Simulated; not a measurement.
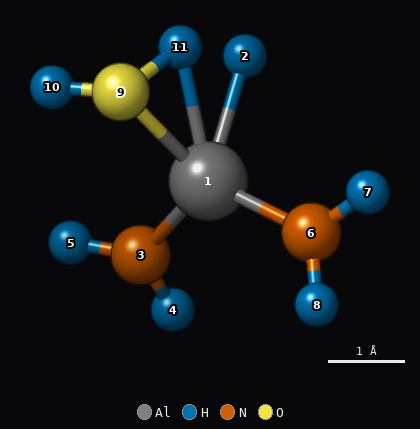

**Figure 1.** The starting structure (ball-and-stick view, seen at a tilt; atoms are numbered from 1 in the order of the input). Sticks mark near contacts.

## AlN2H7O: molecular dynamics (part 1 of 2)

AlN2H7O, computed with RKS BHLYP/6-31G*.

It belongs to a series of runs on one base structure; here: dynamics from the highest image of the converged band. Figures and captions count atoms from 1; the log counts them from 0 in places.

Input file:
```yaml
crystal:
  periodic: [false, false, false]
  atoms:
    - { symbol: Al, position_ang: [-0.028609, 0.356702, -0.073701] }
    - { symbol: H, position_ang: [-0.207808, -0.230244, 1.612337] }
    - { symbol: "N", position_ang: [1.54665, 0.174412, -0.875502] }
    - { symbol: H, position_ang: [1.731961, -0.5448, -1.550264] }
    - { symbol: H, position_ang: [2.401218, 0.640881, -0.635901] }
    - { symbol: "N", position_ang: [-1.52502, -0.083559, -0.91131] }
    - { symbol: H, position_ang: [-2.378201, -0.344608, -0.453914] }
    - { symbol: H, position_ang: [-1.672107, 0.0093, -1.899028] }
    - { symbol: O, position_ang: [0.01126, 1.845684, 1.050296] }
    - { symbol: H, position_ang: [0.831277, 2.327804, 1.180891] }
    - { symbol: H, position_ang: [-0.07842, 0.816427, 1.693796] }
basis:
  gaussian: { orbitals: "6-31G*" }
hamiltonian:
  xc: { name: BHLYP }
md:
  timestep: 0.5
  n_steps: 114
  ensemble: nve
  temperature: 100.0
  initial_velocities: maxwell_boltzmann
  seed: 4274
```

Hardware: 1 thread of Arm Neoverse V1, 24 GiB of memory available, shared host.

Command:
```bash
dft run input.yaml --threads 1 --pin off --max-ram 2048MiB --backend cpu --events-out ev --progress --plain --runs-dir out
```

What the program printed:
```
Engine: dft, aarch64-unknown-linux-gnu
Functional definition: BHLYP
  parameter a = 0.5
  exchange = (1 - a)*b88_x + a*exact_x
  correlation = lyp_c
863 factors; integrals over basis functions are off by at most 5.6e-4 eV
mean field evaluation 1: about -11725.2852 eV, gradient 7.5e1 eV
mean field evaluation 2: about -11723.3370 eV, gradient 7.9e1 eV
mean field evaluation 4: about -11735.5843 eV, gradient 2.0e0 eV
mean field evaluation 8: about -11735.6249 eV, gradient 3.3e-2 eV
mean field -11735.62492040 eV, -431.2762611325 hartree, gradient 2.1e-5 eV, S^2 0.000000; 0 other end points of the search recorded, 0 dependent functions left out
the calculation of the forces begins
reference -11735.62509090 eV, -431.2762673981 hartree; 21, 21 occupied and 57, 57 virtual orbitals, 863 factors
md step     0: t =     0.00 fs  T =   100.0 K  F+E_penalty+E_count = -11735.62492040 eV  E_kin = 0.116334 eV  conserved = -11735.50858640 eV  (25 SCF iters)
these checks for a lower state are left out or cut short: starts, cluster_reference, orbital_swaps, neighbouring_geometries, increment
863 factors; integrals over basis functions are off by at most 5.6e-4 eV
mean field evaluation 16: about -11735.5875 eV, gradient 6.5e-1 eV
mean field -11735.62247930 eV, -431.2761714238 hartree, gradient 9.5e-6 eV, S^2 0.000000; 0 other end points of the search recorded, 0 dependent functions left out
the calculation of the forces begins
reference -11735.62264975 eV, -431.2761776875 hartree; 21, 21 occupied and 57, 57 virtual orbitals, 863 factors
md step     1: t =     0.50 fs  T =    97.9 K  F+E_penalty+E_count = -11735.62247930 eV  E_kin = 0.113945 eV  conserved = -11735.50853383 eV  (25 SCF iters)
[... from here on the SCF iterations and repeated set-up lines of each step are left out, up to the last step ...]
md step     2: t =     1.00 fs  T =    92.5 K  F+E_penalty+E_count = -11735.61597785 eV  E_kin = 0.107580 eV  conserved = -11735.50839830 eV  (24 SCF iters)
md step     3: t =     1.50 fs  T =    85.3 K  F+E_penalty+E_count = -11735.60752192 eV  E_kin = 0.099283 eV  conserved = -11735.50823940 eV  (25 SCF iters)
md step     4: t =     2.00 fs  T =    78.6 K  F+E_penalty+E_count = -11735.59958074 eV  E_kin = 0.091456 eV  conserved = -11735.50812452 eV  (23 SCF iters)
md step     5: t =     2.50 fs  T =    73.8 K  F+E_penalty+E_count = -11735.59394427 eV  E_kin = 0.085848 eV  conserved = -11735.50809618 eV  (25 SCF iters)
md step     6: t =     3.00 fs  T =    71.3 K  F+E_penalty+E_count = -11735.59106436 eV  E_kin = 0.082912 eV  conserved = -11735.50815198 eV  (24 SCF iters)
md step     7: t =     3.50 fs  T =    70.3 K  F+E_penalty+E_count = -11735.59008721 eV  E_kin = 0.081839 eV  conserved = -11735.50824862 eV  (25 SCF iters)
md step     8: t =     4.00 fs  T =    69.8 K  F+E_penalty+E_count = -11735.58951942 eV  E_kin = 0.081193 eV  conserved = -11735.50832628 eV  (25 SCF iters)
md step     9: t =     4.50 fs  T =    68.6 K  F+E_penalty+E_count = -11735.58815407 eV  E_kin = 0.079815 eV  conserved = -11735.50833952 eV  (24 SCF iters)
md step    10: t =     5.00 fs  T =    66.6 K  F+E_penalty+E_count = -11735.58577955 eV  E_kin = 0.077501 eV  conserved = -11735.50827886 eV  (24 SCF iters)
md step    11: t =     5.50 fs  T =    64.6 K  F+E_penalty+E_count = -11735.58332665 eV  E_kin = 0.075151 eV  conserved = -11735.50817605 eV  (24 SCF iters)
md step    12: t =     6.00 fs  T =    63.9 K  F+E_penalty+E_count = -11735.58237840 eV  E_kin = 0.074290 eV  conserved = -11735.50808870 eV  (24 SCF iters)
md step    13: t =     6.50 fs  T =    65.5 K  F+E_penalty+E_count = -11735.58427966 eV  E_kin = 0.076208 eV  conserved = -11735.50807134 eV  (24 SCF iters)
md step    14: t =     7.00 fs  T =    69.8 K  F+E_penalty+E_count = -11735.58929982 eV  E_kin = 0.081154 eV  conserved = -11735.50814559 eV  (24 SCF iters)
md step    15: t =     7.50 fs  T =    75.7 K  F+E_penalty+E_count = -11735.59630386 eV  E_kin = 0.088016 eV  conserved = -11735.50828753 eV  (24 SCF iters)
md step    16: t =     8.00 fs  T =    81.4 K  F+E_penalty+E_count = -11735.60312659 eV  E_kin = 0.094688 eV  conserved = -11735.50843882 eV  (24 SCF iters)
md step    17: t =     8.50 fs  T =    85.0 K  F+E_penalty+E_count = -11735.60747381 eV  E_kin = 0.098938 eV  conserved = -11735.50853610 eV  (30 SCF iters)
md step    18: t =     9.00 fs  T =    85.4 K  F+E_penalty+E_count = -11735.60790999 eV  E_kin = 0.099370 eV  conserved = -11735.50853950 eV  (30 SCF iters)
md step    19: t =     9.50 fs  T =    82.5 K  F+E_penalty+E_count = -11735.60448152 eV  E_kin = 0.096032 eV  conserved = -11735.50844943 eV  (26 SCF iters)
md step    20: t =    10.00 fs  T =    77.7 K  F+E_penalty+E_count = -11735.59870997 eV  E_kin = 0.090404 eV  conserved = -11735.50830558 eV  (30 SCF iters)
md step    21: t =    10.50 fs  T =    72.9 K  F+E_penalty+E_count = -11735.59297014 eV  E_kin = 0.084801 eV  conserved = -11735.50816876 eV  (30 SCF iters)
md step    22: t =    11.00 fs  T =    70.0 K  F+E_penalty+E_count = -11735.58953854 eV  E_kin = 0.081446 eV  conserved = -11735.50809242 eV  (31 SCF iters)
md step    23: t =    11.50 fs  T =    70.2 K  F+E_penalty+E_count = -11735.58975955 eV  E_kin = 0.081664 eV  conserved = -11735.50809599 eV  (30 SCF iters)
md step    24: t =    12.00 fs  T =    73.6 K  F+E_penalty+E_count = -11735.59373131 eV  E_kin = 0.085574 eV  conserved = -11735.50815736 eV  (30 SCF iters)
md step    25: t =    12.50 fs  T =    79.4 K  F+E_penalty+E_count = -11735.60063241 eV  E_kin = 0.092404 eV  conserved = -11735.50822821 eV  (30 SCF iters)
md step    26: t =    13.00 fs  T =    87.0 K  F+E_penalty+E_count = -11735.60945518 eV  E_kin = 0.101191 eV  conserved = -11735.50826388 eV  (30 SCF iters)
md step    27: t =    13.50 fs  T =    95.8 K  F+E_penalty+E_count = -11735.61969469 eV  E_kin = 0.111446 eV  conserved = -11735.50824829 eV  (30 SCF iters)
md step    28: t =    14.00 fs  T =   106.1 K  F+E_penalty+E_count = -11735.63160137 eV  E_kin = 0.123399 eV  conserved = -11735.50820235 eV  (30 SCF iters)
md step    29: t =    14.50 fs  T =   118.4 K  F+E_penalty+E_count = -11735.64587085 eV  E_kin = 0.137700 eV  conserved = -11735.50817048 eV  (30 SCF iters)
md step    30: t =    15.00 fs  T =   133.0 K  F+E_penalty+E_count = -11735.66297487 eV  E_kin = 0.154782 eV  conserved = -11735.50819293 eV  (24 SCF iters)
md step    31: t =    15.50 fs  T =   149.8 K  F+E_penalty+E_count = -11735.68255030 eV  E_kin = 0.174270 eV  conserved = -11735.50828031 eV  (23 SCF iters)
md step    32: t =    16.00 fs  T =   167.5 K  F+E_penalty+E_count = -11735.70323751 eV  E_kin = 0.194832 eV  conserved = -11735.50840574 eV  (29 SCF iters)
md step    33: t =    16.50 fs  T =   184.5 K  F+E_penalty+E_count = -11735.72309822 eV  E_kin = 0.214581 eV  conserved = -11735.50851734 eV  (29 SCF iters)
md step    34: t =    17.00 fs  T =   199.3 K  F+E_penalty+E_count = -11735.74041697 eV  E_kin = 0.231853 eV  conserved = -11735.50856445 eV  (29 SCF iters)
md step    35: t =    17.50 fs  T =   211.4 K  F+E_penalty+E_count = -11735.75448884 eV  E_kin = 0.245967 eV  conserved = -11735.50852179 eV  (28 SCF iters)
md step    36: t =    18.00 fs  T =   221.4 K  F+E_penalty+E_count = -11735.76601702 eV  E_kin = 0.257615 eV  conserved = -11735.50840171 eV  (29 SCF iters)
md step    37: t =    18.50 fs  T =   230.9 K  F+E_penalty+E_count = -11735.77691702 eV  E_kin = 0.268664 eV  conserved = -11735.50825327 eV  (25 SCF iters)
md step    38: t =    19.00 fs  T =   241.9 K  F+E_penalty+E_count = -11735.78954572 eV  E_kin = 0.281399 eV  conserved = -11735.50814659 eV  (28 SCF iters)
md step    39: t =    19.50 fs  T =   255.7 K  F+E_penalty+E_count = -11735.80560740 eV  E_kin = 0.297463 eV  conserved = -11735.50814460 eV  (29 SCF iters)
md step    40: t =    20.00 fs  T =   272.4 K  F+E_penalty+E_count = -11735.82518906 eV  E_kin = 0.316921 eV  conserved = -11735.50826808 eV  (29 SCF iters)
md step    41: t =    20.50 fs  T =   290.5 K  F+E_penalty+E_count = -11735.84645477 eV  E_kin = 0.337981 eV  conserved = -11735.50847347 eV  (29 SCF iters)
md step    42: t =    21.00 fs  T =   307.5 K  F+E_penalty+E_count = -11735.86633256 eV  E_kin = 0.357672 eV  conserved = -11735.50866011 eV  (29 SCF iters)
md step    43: t =    21.50 fs  T =   320.9 K  F+E_penalty+E_count = -11735.88205263 eV  E_kin = 0.373335 eV  conserved = -11735.50871733 eV  (29 SCF iters)
md step    44: t =    22.00 fs  T =   330.3 K  F+E_penalty+E_count = -11735.89281006 eV  E_kin = 0.384217 eV  conserved = -11735.50859297 eV  (29 SCF iters)
md step    45: t =    22.50 fs  T =   337.1 K  F+E_penalty+E_count = -11735.90051638 eV  E_kin = 0.392173 eV  conserved = -11735.50834320 eV  (29 SCF iters)
md step    46: t =    23.00 fs  T =   344.5 K  F+E_penalty+E_count = -11735.90893168 eV  E_kin = 0.400818 eV  conserved = -11735.50811366 eV  (31 SCF iters)
md step    47: t =    23.50 fs  T =   355.4 K  F+E_penalty+E_count = -11735.92149178 eV  E_kin = 0.413446 eV  conserved = -11735.50804577 eV  (30 SCF iters)
md step    48: t =    24.00 fs  T =   370.5 K  F+E_penalty+E_count = -11735.93921092 eV  E_kin = 0.431033 eV  conserved = -11735.50817775 eV  (29 SCF iters)
md step    49: t =    24.50 fs  T =   388.3 K  F+E_penalty+E_count = -11735.96010933 eV  E_kin = 0.451684 eV  conserved = -11735.50842484 eV  (30 SCF iters)
md step    50: t =    25.00 fs  T =   405.6 K  F+E_penalty+E_count = -11735.98046363 eV  E_kin = 0.471814 eV  conserved = -11735.50864939 eV  (30 SCF iters)
md step    51: t =    25.50 fs  T =   419.6 K  F+E_penalty+E_count = -11735.99687174 eV  E_kin = 0.488122 eV  conserved = -11735.50875006 eV  (30 SCF iters)
md step    52: t =    26.00 fs  T =   429.0 K  F+E_penalty+E_count = -11736.00782639 eV  E_kin = 0.499126 eV  conserved = -11735.50870000 eV  (30 SCF iters)
md step    53: t =    26.50 fs  T =   434.6 K  F+E_penalty+E_count = -11736.01416443 eV  E_kin = 0.505628 eV  conserved = -11735.50853620 eV  (30 SCF iters)
md step    54: t =    27.00 fs  T =   438.5 K  F+E_penalty+E_count = -11736.01850639 eV  E_kin = 0.510175 eV  conserved = -11735.50833089 eV  (26 SCF iters)
md step    55: t =    27.50 fs  T =   443.5 K  F+E_penalty+E_count = -11736.02411342 eV  E_kin = 0.515948 eV  conserved = -11735.50816561 eV  (29 SCF iters)
md step    56: t =    28.00 fs  T =   451.7 K  F+E_penalty+E_count = -11736.03357685 eV  E_kin = 0.525466 eV  conserved = -11735.50811073 eV  (29 SCF iters)
md step    57: t =    28.50 fs  T =   463.8 K  F+E_penalty+E_count = -11736.04770498 eV  E_kin = 0.539504 eV  conserved = -11735.50820089 eV  (29 SCF iters)
md step    58: t =    29.00 fs  T =   478.4 K  F+E_penalty+E_count = -11736.06500579 eV  E_kin = 0.556595 eV  conserved = -11735.50841074 eV  (30 SCF iters)
md step    59: t =    29.50 fs  T =   493.0 K  F+E_penalty+E_count = -11736.08212753 eV  E_kin = 0.573480 eV  conserved = -11735.50864793 eV  (30 SCF iters)
md step    60: t =    30.00 fs  T =   504.2 K  F+E_penalty+E_count = -11736.09532563 eV  E_kin = 0.586542 eV  conserved = -11735.50878346 eV  (30 SCF iters)
md step    61: t =    30.50 fs  T =   510.4 K  F+E_penalty+E_count = -11736.10245061 eV  E_kin = 0.593729 eV  conserved = -11735.50872123 eV  (30 SCF iters)
md step    62: t =    31.00 fs  T =   512.2 K  F+E_penalty+E_count = -11736.10438400 eV  E_kin = 0.595910 eV  conserved = -11735.50847358 eV  (30 SCF iters)
md step    63: t =    31.50 fs  T =   512.9 K  F+E_penalty+E_count = -11736.10481392 eV  E_kin = 0.596635 eV  conserved = -11735.50817901 eV  (30 SCF iters)
md step    64: t =    32.00 fs  T =   515.9 K  F+E_penalty+E_count = -11736.10814355 eV  E_kin = 0.600124 eV  conserved = -11735.50801953 eV  (31 SCF iters)
md step    65: t =    32.50 fs  T =   523.2 K  F+E_penalty+E_count = -11736.11678351 eV  E_kin = 0.608696 eV  conserved = -11735.50808749 eV  (30 SCF iters)
md step    66: t =    33.00 fs  T =   534.2 K  F+E_penalty+E_count = -11736.12976812 eV  E_kin = 0.621446 eV  conserved = -11735.50832179 eV  (30 SCF iters)
md step    67: t =    33.50 fs  T =   545.9 K  F+E_penalty+E_count = -11736.14362612 eV  E_kin = 0.635056 eV  conserved = -11735.50857021 eV  (30 SCF iters)
md step    68: t =    34.00 fs  T =   555.2 K  F+E_penalty+E_count = -11736.15463396 eV  E_kin = 0.645930 eV  conserved = -11735.50870416 eV  (29 SCF iters)
md step    69: t =    34.50 fs  T =   560.5 K  F+E_penalty+E_count = -11736.16078312 eV  E_kin = 0.652100 eV  conserved = -11735.50868268 eV  (29 SCF iters)
md step    70: t =    35.00 fs  T =   562.1 K  F+E_penalty+E_count = -11736.16245999 eV  E_kin = 0.653917 eV  conserved = -11735.50854328 eV  (29 SCF iters)
md step    71: t =    35.50 fs  T =   561.8 K  F+E_penalty+E_count = -11736.16190421 eV  E_kin = 0.653543 eV  conserved = -11735.50836094 eV  (29 SCF iters)
md step    72: t =    36.00 fs  T =   562.0 K  F+E_penalty+E_count = -11736.16203687 eV  E_kin = 0.653823 eV  conserved = -11735.50821412 eV  (26 SCF iters)
md step    73: t =    36.50 fs  T =   564.8 K  F+E_penalty+E_count = -11736.16519938 eV  E_kin = 0.657034 eV  conserved = -11735.50816573 eV  (29 SCF iters)
md step    74: t =    37.00 fs  T =   570.7 K  F+E_penalty+E_count = -11736.17214425 eV  E_kin = 0.663896 eV  conserved = -11735.50824779 eV  (29 SCF iters)
md step    75: t =    37.50 fs  T =   578.6 K  F+E_penalty+E_count = -11736.18154915 eV  E_kin = 0.673106 eV  conserved = -11735.50844316 eV  (30 SCF iters)
md step    76: t =    38.00 fs  T =   586.0 K  F+E_penalty+E_count = -11736.19033661 eV  E_kin = 0.681663 eV  conserved = -11735.50867330 eV  (29 SCF iters)
md step    77: t =    38.50 fs  T =   589.8 K  F+E_penalty+E_count = -11736.19493871 eV  E_kin = 0.686121 eV  conserved = -11735.50881740 eV  (30 SCF iters)
md step    78: t =    39.00 fs  T =   588.3 K  F+E_penalty+E_count = -11736.19316827 eV  E_kin = 0.684395 eV  conserved = -11735.50877366 eV  (29 SCF iters)
md step    79: t =    39.50 fs  T =   582.1 K  F+E_penalty+E_count = -11736.18573283 eV  E_kin = 0.677193 eV  conserved = -11735.50853955 eV  (29 SCF iters)
md step    80: t =    40.00 fs  T =   574.2 K  F+E_penalty+E_count = -11736.17621315 eV  E_kin = 0.667971 eV  conserved = -11735.50824233 eV  (29 SCF iters)
md step    81: t =    40.50 fs  T =   568.2 K  F+E_penalty+E_count = -11736.16911395 eV  E_kin = 0.661048 eV  conserved = -11735.50806574 eV  (30 SCF iters)
md step    82: t =    41.00 fs  T =   566.5 K  F+E_penalty+E_count = -11736.16711505 eV  E_kin = 0.659003 eV  conserved = -11735.50811248 eV  (30 SCF iters)
md step    83: t =    41.50 fs  T =   568.4 K  F+E_penalty+E_count = -11736.16953071 eV  E_kin = 0.661202 eV  conserved = -11735.50832902 eV  (29 SCF iters)
md step    84: t =    42.00 fs  T =   571.2 K  F+E_penalty+E_count = -11736.17307594 eV  E_kin = 0.664513 eV  conserved = -11735.50856262 eV  (29 SCF iters)
md step    85: t =    42.50 fs  T =   572.0 K  F+E_penalty+E_count = -11736.17414550 eV  E_kin = 0.665465 eV  conserved = -11735.50868064 eV  (29 SCF iters)
md step    86: t =    43.00 fs  T =   569.2 K  F+E_penalty+E_count = -11736.17085858 eV  E_kin = 0.662216 eV  conserved = -11735.50864286 eV  (29 SCF iters)
md step    87: t =    43.50 fs  T =   563.2 K  F+E_penalty+E_count = -11736.16374349 eV  E_kin = 0.655250 eV  conserved = -11735.50849379 eV  (29 SCF iters)
md step    88: t =    44.00 fs  T =   556.0 K  F+E_penalty+E_count = -11736.15510504 eV  E_kin = 0.646790 eV  conserved = -11735.50831493 eV  (29 SCF iters)
md step    89: t =    44.50 fs  T =   549.8 K  F+E_penalty+E_count = -11736.14776204 eV  E_kin = 0.639579 eV  conserved = -11735.50818326 eV  (29 SCF iters)
md step    90: t =    45.00 fs  T =   546.4 K  F+E_penalty+E_count = -11736.14381151 eV  E_kin = 0.635661 eV  conserved = -11735.50815033 eV  (27 SCF iters)
md step    91: t =    45.50 fs  T =   546.3 K  F+E_penalty+E_count = -11736.14378582 eV  E_kin = 0.635552 eV  conserved = -11735.50823409 eV  (29 SCF iters)
md step    92: t =    46.00 fs  T =   548.4 K  F+E_penalty+E_count = -11736.14637110 eV  E_kin = 0.637960 eV  conserved = -11735.50841094 eV  (29 SCF iters)
md step    93: t =    46.50 fs  T =   550.3 K  F+E_penalty+E_count = -11736.14881482 eV  E_kin = 0.640205 eV  conserved = -11735.50860979 eV  (29 SCF iters)
md step    94: t =    47.00 fs  T =   549.6 K  F+E_penalty+E_count = -11736.14807446 eV  E_kin = 0.639348 eV  conserved = -11735.50872675 eV  (30 SCF iters)
md step    95: t =    47.50 fs  T =   544.8 K  F+E_penalty+E_count = -11736.14242437 eV  E_kin = 0.633747 eV  conserved = -11735.50867688 eV  (29 SCF iters)
md step    96: t =    48.00 fs  T =   536.6 K  F+E_penalty+E_count = -11736.13270390 eV  E_kin = 0.624239 eV  conserved = -11735.50846481 eV  (29 SCF iters)
md step    97: t =    48.50 fs  T =   527.8 K  F+E_penalty+E_count = -11736.12217793 eV  E_kin = 0.613968 eV  conserved = -11735.50821002 eV  (30 SCF iters)
md step    98: t =    49.00 fs  T =   521.5 K  F+E_penalty+E_count = -11736.11470247 eV  E_kin = 0.606627 eV  conserved = -11735.50807554 eV  (29 SCF iters)
md step    99: t =    49.50 fs  T =   519.3 K  F+E_penalty+E_count = -11736.11229009 eV  E_kin = 0.604147 eV  conserved = -11735.50814280 eV  (31 SCF iters)
md step   100: t =    50.00 fs  T =   520.5 K  F+E_penalty+E_count = -11736.11389531 eV  E_kin = 0.605544 eV  conserved = -11735.50835163 eV  (30 SCF iters)
```

Cost: the BHLYP/6-31G* dynamics run behind this (11 atoms in its input) took 6.7 min on one thread of Arm Neoverse V1. The machine was shared with other jobs. The program was a development build.
